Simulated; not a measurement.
## Geometry relaxation, with input and output: HfN3H6Cl2 (part 1 of 2)

- system: HfN3H6Cl2, multiplicity 2
- method: UKS PBE/def2-SVP

The input holds or restrains some coordinates. It belongs to a series of runs on one base structure; here: pulled along the bonds that form and break, towards end B. Figures and captions count atoms from 1; the log counts them from 0 in places.

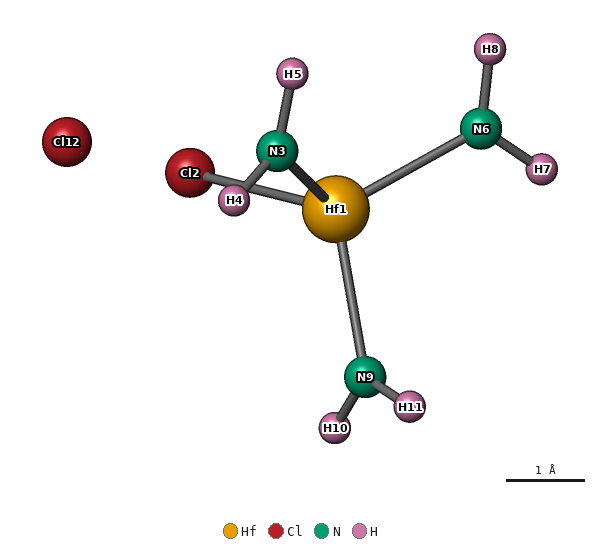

**Figure 1.** The starting structure (ball-and-stick view, seen at a tilt; atoms are numbered from 1 in the order of the input). Sticks mark near contacts. Bond lengths as drawn: Cl–Hf 2.77 Å, Hf–N 2.21 Å and H–N 1.06 Å.

Input
```yaml
crystal:
  periodic: [false, false, false]
  atoms:
    - { symbol: Hf, position_ang: [0.0, 0.0, 0.0] }
    - { symbol: Cl, position_ang: [0.0, 0.0, 2.77] }
    - { symbol: "N", position_ang: [2.084, 0.0, -0.7359] }
    - { symbol: H, position_ang: [2.5823, -0.918, -0.9166] }
    - { symbol: H, position_ang: [2.5853, 0.918, -0.9082] }
    - { symbol: "N", position_ang: [-1.0409, 1.8034, -0.7359] }
    - { symbol: H, position_ang: [-2.061, 1.7482, -1.0186] }
    - { symbol: H, position_ang: [-0.5204, 2.7241, -0.8065] }
    - { symbol: "N", position_ang: [-1.0409, -1.8034, -0.7359] }
    - { symbol: H, position_ang: [-1.5759, -2.4197, -0.0595] }
    - { symbol: H, position_ang: [-1.0055, -2.0526, -1.7656] }
    - { symbol: Cl, position_ang: [0.0, 0.0, 5.11] }
magnetization:
  spin_polarized: true
  initial_magnetization: 1
basis:
  gaussian: { orbitals: def2-SVP }
hamiltonian:
  xc: pbe
relax:
  f_tol: 0.15
  max_steps: 25
  restrain:
    - { distance: [1, 11], at: 2.04, k: 30.0 }
    - { distance: [0, 1], at: 3.72, k: 30.0 }
output:
  orbitals: {}
```

Run on 4 threads of Arm Neoverse V2, 24 GiB of memory available, shared host.

Run as:
```bash
dft run input.yaml --threads 4 --pin off --max-ram 5120MiB --backend cpu --events-out ev --progress --plain --runs-dir out
```

Log
```
The last accepted step is kept in [file] (removed where the run ends without a failure and the disk answers)
Engine: dft, aarch64-unknown-linux-gnu
Functional definition: PBE
  parameter kappa = 0.804
  parameter beta = 0.06672455060314922
  exchange = pbe_x(kappa = kappa, mu = beta*pi^2/3)
  correlation = pbe_c(beta = beta)
1568 factors; their error is unknown
mean field evaluation 1: about -30868.7509 eV, gradient 7.8e1 eV
mean field evaluation 2: about -30559.1998 eV, gradient 2.1e2 eV
mean field evaluation 4: about -30875.1256 eV, gradient 5.6e1 eV
mean field evaluation 8: about -30895.1870 eV, gradient 5.7e0 eV
mean field evaluation 16: about -30895.3120 eV, gradient 7.6e-2 eV
mean field evaluation 32: about -30895.1225 eV, gradient 5.1e0 eV
mean field -30895.31207860 eV, -1135.3817772940 hartree, gradient 6.0e-5 eV, S^2 0.751682; 4 other end points of the search recorded, 0 dependent functions left out
the calculation of the forces begins
reference -30895.31216488 eV, -1135.3817804645 hartree; 37, 36 occupied and 103, 104 virtual orbitals, 1568 factors
relax step   1: F+E_penalty+E_count = -30895.31207860 eV  Δ(F+E_penalty+E_count) = +0.000e0 eV  max|allowed force component| = 3.304e0 eV/Å  E_restraint = 14.88750000 eV  max|allowed force component, restraints' pulls added| = 3.420e1 eV/Å  Δτ_max = 0.0000 Å  (110 SCF iters, accepted)
  distance Cl 1 - Cl 11 = 2.3400 Å
  distance Hf 0 - Cl 1 = 2.7700 Å
these checks for a lower state are left out or cut short: starts, cluster_reference, orbital_swaps, neighbouring_geometries, increment
1568 factors; their error is unknown
mean field -30894.98138272 eV, -1135.3696244445 hartree, gradient 2.1e-5 eV, S^2 0.753205; 0 other end points of the search recorded, 0 dependent functions left out
[... from here on the field's lines of each further geometry are left out, up to the last ...]
relax step   2: F+E_penalty+E_count = -30894.98138272 eV  Δ(F+E_penalty+E_count) = +3.307e-1 eV  max|allowed force component| = 3.532e0 eV/Å  E_restraint = 5.24015268 eV  max|allowed force component, restraints' pulls added| = 1.747e1 eV/Å  Δτ_max = 0.1949 Å  (46 SCF iters, accepted)
relax step   3: F+E_penalty+E_count = -30894.75073457 eV  Δ(F+E_penalty+E_count) = +2.306e-1 eV  max|allowed force component| = 3.195e0 eV/Å  E_restraint = 0.74369191 eV  max|allowed force component, restraints' pulls added| = 5.809e0 eV/Å  Δτ_max = 0.1987 Å  (47 SCF iters, accepted)
relax step   4: F+E_penalty+E_count = -30894.54794237 eV  Δ(F+E_penalty+E_count) = +2.028e-1 eV  max|allowed force component| = 2.591e0 eV/Å  E_restraint = 0.04677553 eV  max|allowed force component, restraints' pulls added| = 1.958e0 eV/Å  Δτ_max = 0.1938 Å  (42 SCF iters, accepted)
relax step   5: F+E_penalty+E_count = -30894.79789361 eV  Δ(F+E_penalty+E_count) = -2.500e-1 eV  max|allowed force component| = 2.517e0 eV/Å  E_restraint = 0.05593966 eV  max|allowed force component, restraints' pulls added| = 7.934e-1 eV/Å  Δτ_max = 0.2000 Å  (40 SCF iters, accepted)
relax step   6: F+E_penalty+E_count = -30894.88212774 eV  Δ(F+E_penalty+E_count) = -8.423e-2 eV  max|allowed force component| = 2.351e0 eV/Å  E_restraint = 0.06112656 eV  max|allowed force component, restraints' pulls added| = 4.799e-1 eV/Å  Δτ_max = 0.2000 Å  (41 SCF iters, accepted)
relax step   7: F+E_penalty+E_count = -30894.94386018 eV  Δ(F+E_penalty+E_count) = -6.173e-2 eV  max|allowed force component| = 2.519e0 eV/Å  E_restraint = 0.06401890 eV  max|allowed force component, restraints' pulls added| = 2.203e-1 eV/Å  Δτ_max = 0.2000 Å  (42 SCF iters, accepted)
relax step   8: F+E_penalty+E_count = -30894.97659168 eV  Δ(F+E_penalty+E_count) = -3.273e-2 eV  max|allowed force component| = 2.571e0 eV/Å  E_restraint = 0.06595813 eV  max|allowed force component, restraints' pulls added| = 1.106e-1 eV/Å  Δτ_max = 0.2000 Å  (40 SCF iters, accepted)
relax step   9: F+E_penalty+E_count = -30894.97177408 eV  Δ(F+E_penalty+E_count) = +4.818e-3 eV  max|allowed force component| = 2.592e0 eV/Å  E_restraint = 0.06789820 eV  max|allowed force component, restraints' pulls added| = 8.937e-1 eV/Å  Δτ_max = 0.1954 Å  (35 SCF iters, rejected (line search))
relax step  10: F+E_penalty+E_count = -30894.98611414 eV  Δ(F+E_penalty+E_count) = -9.522e-3 eV  max|allowed force component| = 2.583e0 eV/Å  E_restraint = 0.06712981 eV  max|allowed force component, restraints' pulls added| = 2.220e-1 eV/Å  Δτ_max = 0.0943 Å  (36 SCF iters, accepted)
the calculation of the forces begins
reference -30894.99440843 eV, -1135.3701031304 hartree; 37, 36 occupied and 103, 104 virtual orbitals, 1568 factors
relax step  11: F+E_penalty+E_count = -30894.99432455 eV  Δ(F+E_penalty+E_count) = -8.210e-3 eV  max|allowed force component| = 2.590e0 eV/Å  E_restraint = 0.06802208 eV  max|allowed force component, restraints' pulls added| = 8.497e-2 eV/Å  Δτ_max = 0.1000 Å  (34 SCF iters, accepted)
  distance Cl 1 - Cl 11 = 2.1033 Å
  distance Hf 0 - Cl 1 = 3.6970 Å
1568 factors; their error is unknown
mean field evaluation 128: about -30892.6410 eV, gradient 1.8e1 eV
```

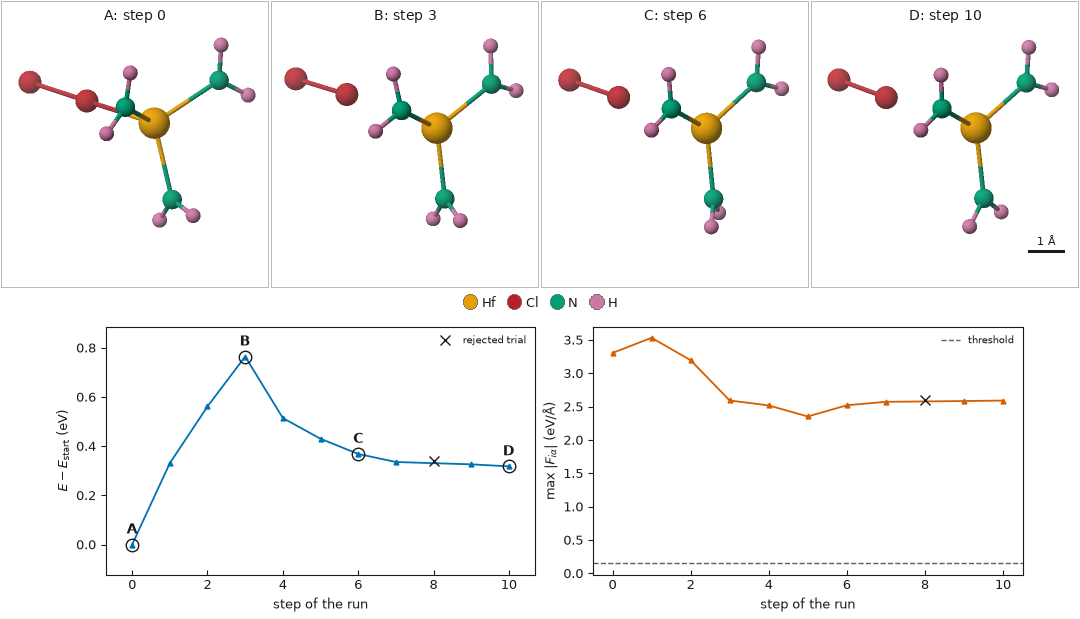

**Figure 2.** Frames of the restrained relaxation (ball-and-stick view, seen at a tilt) above the curves, on which the letters mark them (the first geometry is step 0 here and step 1 in the log).

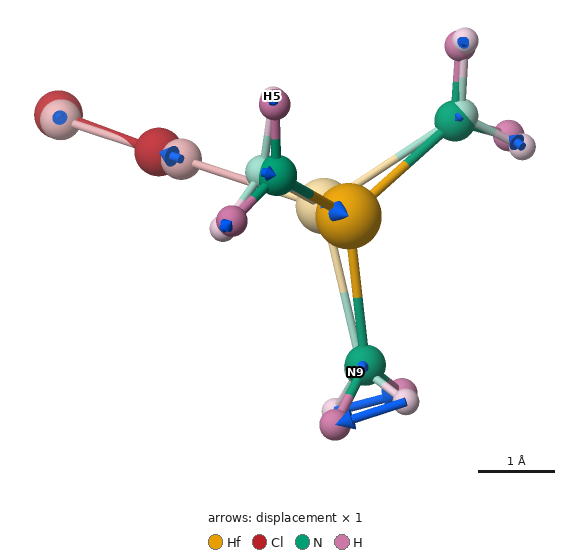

**Figure 3.** Start (faint) and end (solid) with the displacements as blue arrows, at true length (ball-and-stick view, seen at a tilt). The two geometries are laid on each other by the best rigid fit. After 10 geometry steps the energy has risen by 0.318 eV. Largest force component: 3.3 eV/Å at the start, 2.6 eV/Å at the end. The line search rejected the trial step at point 8 (counted from 0) and went back. H11 moves most after the best rigid fit: 1.00 Å. Largest moves by element: H 1.00 Å, Hf 0.52 Å, Cl 0.41 Å, N 0.21 Å. Distances before and after: Hf1–Cl2 2.770 → 3.697 Å, Cl2–Cl12 2.340 → 2.103 Å, Hf1–N3 2.210 → 2.030 Å, N3–H4 1.060 → 1.028 Å. Bonds break: Hf1–Cl2 (2.77 → 3.70 Å). Among the angles that change: H4–N3–H5 120.0° → 107.4°, H10–N9–H11 120.0° → 107.7°, N3–Hf1–N9 109.5° → 118.3°. (Atoms are counted from 1 in the order of the input.)

```
mean field -30894.99432455 eV, -1135.3701000478 hartree, gradient 2.8e-5 eV, S^2 0.753053; 1 other end points of the search recorded, 0 dependent functions left out
the calculation of the forces begins
reference -30894.99440843 eV, -1135.3701031304 hartree; 37, 36 occupied and 103, 104 virtual orbitals, 1568 factors
Total energy: -30894.99440843 eV, -1135.3701031304 hartree
Atom 0 at     0.023313    -0.024083    -0.518364 Å, force     0.004259     0.011709     0.679423 eV/Å
Atom 1 at     0.034354    -0.017964     3.178602 Å, force     0.107720    -0.059626    -2.590283 eV/Å
Atom 2 at     2.009935     0.024907    -0.931221 Å, force    -0.004958    -0.000847     0.000957 eV/Å
Atom 3 at     2.619480    -0.792144    -1.067896 Å, force    -0.003593     0.003909     0.004926 eV/Å
Atom 4 at     2.602668     0.863266    -0.988405 Å, force    -0.002763    -0.005497    -0.002373 eV/Å
Atom 5 at    -1.006806     1.714605    -0.691268 Å, force     0.005486     0.002549    -0.002811 eV/Å
Atom 6 at    -2.026561     1.840410    -0.725186 Å, force     0.007427    -0.007565     0.006802 eV/Å
Atom 7 at    -0.581948     2.651532    -0.678614 Å, force    -0.007903    -0.000076    -0.000611 eV/Å
Atom 8 at    -0.986171    -1.753396    -0.847840 Å, force    -0.033350    -0.061657     0.005691 eV/Å
Atom 9 at    -1.997642    -1.877735    -0.692076 Å, force     0.084966    -0.007557    -0.045310 eV/Å
Atom 10 at    -0.596305    -2.667680    -1.118045 Å, force    -0.051442     0.074167     0.047499 eV/Å
Atom 11 at    -0.087319     0.038281     5.277613 Å, force    -0.105849     0.050493     1.896090 eV/Å
Dipole moment:     0.012623    -0.004597    -1.503776 e Å
```

Trajectory as extended XYZ (Å, eV, eV/Å), 11 frames, from step=1 to step=11
```
12
Properties=species:S:1:pos:R:3:forces:R:3 step=1 energy=-30895.31208
Hf    0.0000    0.0000    0.0000    0.0322  -0.0562  -0.9964
Cl    0.0000    0.0000    2.7700   -0.0251  -0.0260  -3.3042
N     2.0840    0.0000   -0.7359   -2.3270   0.0621   0.8050
H     2.5823   -0.9180   -0.9166   -0.1767   1.5591   0.0530
H     2.5853    0.9180   -0.9082   -0.1295  -1.5717   0.0343
N    -1.0409    1.8034   -0.7359    1.1594  -1.9914   0.8361
H    -2.0610    1.7482   -1.0186    1.4191   0.6852   0.1882
H    -0.5204    2.7241   -0.8065   -1.2495  -0.9327  -0.1016
N    -1.0409   -1.8034   -0.7359    1.1152   1.9679   0.8619
H    -1.5759   -2.4197   -0.0595    0.5471   0.4499  -1.3592
H    -1.0055   -2.0526   -1.7656   -0.3669  -0.1483   1.5003
Cl    0.0000    0.0000    5.1100    0.0016   0.0021   1.4827
12
Properties=species:S:1:pos:R:3:forces:R:3 step=2 energy=-30894.98138
Hf    0.0002   -0.0007   -0.1949   -0.0078  -0.0587   0.2132
Cl   -0.0003   -0.0003    2.9467    0.0171   0.0369  -3.5316
N     2.0657    0.0005   -0.7313   -1.5441   0.0121   0.2479
H     2.5793   -0.9034   -0.9157   -0.1380   1.3568   0.0457
H     2.5830    0.9035   -0.9075   -0.0953  -1.3419   0.0784
N    -1.0318    1.7878   -0.7309    0.7544  -1.3467   0.2555
H    -2.0472    1.7536   -1.0166    1.1969   0.6285   0.1894
H    -0.5314    2.7143   -0.8069   -1.0709  -0.8127  -0.0533
N    -1.0321   -1.7879   -0.7312    0.7182   1.2826   0.2848
H    -1.5698   -2.4137   -0.0714    0.5255   0.4835  -1.1421
H    -1.0087   -2.0537   -1.7516   -0.3451  -0.2225   1.2219
Cl    0.0000    0.0000    5.1085   -0.0108  -0.0181   2.1903
12
Properties=species:S:1:pos:R:3:forces:R:3 step=3 energy=-30894.75074
Hf   -0.0009   -0.0028   -0.3936    0.0110   0.0214   0.8262
Cl    0.0015    0.0032    3.1052    0.0240   0.0427  -3.1948
N     2.0374    0.0004   -0.7411   -0.5298  -0.0277  -0.1384
H     2.5782   -0.8761   -0.9154   -0.0287   0.8752   0.0459
H     2.5827    0.8764   -0.9038   -0.0283  -0.8555   0.0911
N    -1.0176    1.7631   -0.7411    0.2586  -0.4596  -0.1499
H    -2.0255    1.7688   -1.0125    0.7068   0.4649   0.1641
H    -0.5537    2.6975   -0.8062   -0.7040  -0.5243  -0.0078
N    -1.0210   -1.7659   -0.7362    0.1636   0.3699   0.0769
H    -1.5556   -2.3981   -0.0952    0.3973   0.4023  -0.7754
H    -1.0178   -2.0653   -1.7337   -0.2559  -0.2856   0.6200
Cl   -0.0007   -0.0012    5.1708   -0.0145  -0.0235   2.4419
```

Timing: the PBE/def2-SVP relaxation behind this (12 atoms in its input) took 37 s of wall time on 4 threads of Arm Neoverse V2. The machine was shared, and the program was a development build.
